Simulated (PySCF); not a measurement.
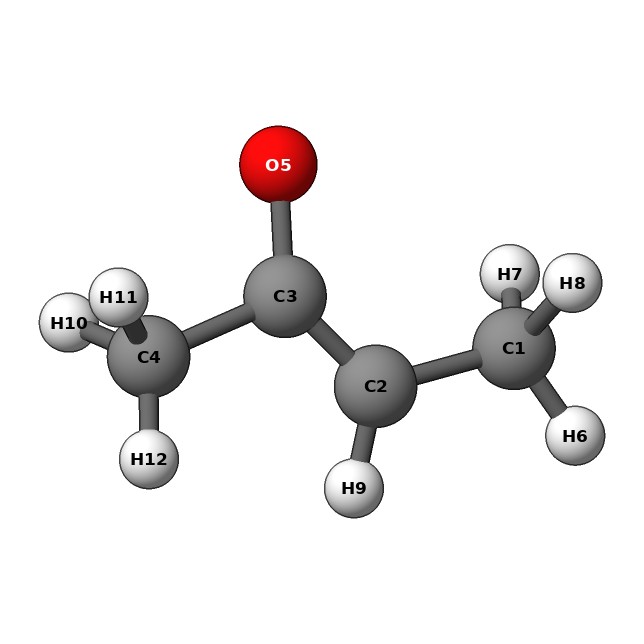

State: charge −1, singlet. Geometry: a frame of a GFN2-xTB molecular-dynamics simulation, not a minimum. Properties computed with GIAO PBE0/pcSseg-1 NMR shielding, non-relativistic, gas phase (PySCF 2.14.0). Principal shieldings σ11 ≤ σ22 ≤ σ33, span Ω = σ33 − σ11, skew κ = 3(σiso − σ22)/Ω.

Give the shielding tensors of the O atoms.

| atom | σ11 | σ22 | σ33 | σiso | Ω | κ |
| --- | --- | --- | --- | --- | --- | --- |
| O5 | −228.8 | −100.4 | 329.3 | 0.0 | 558.0 | 0.54 |

Shieldings and span in ppm.

The PBE0/pcSseg-1 NMR shielding run behind this (12 atoms in its input) took 11 s (wall time) on one thread (processor not recorded).
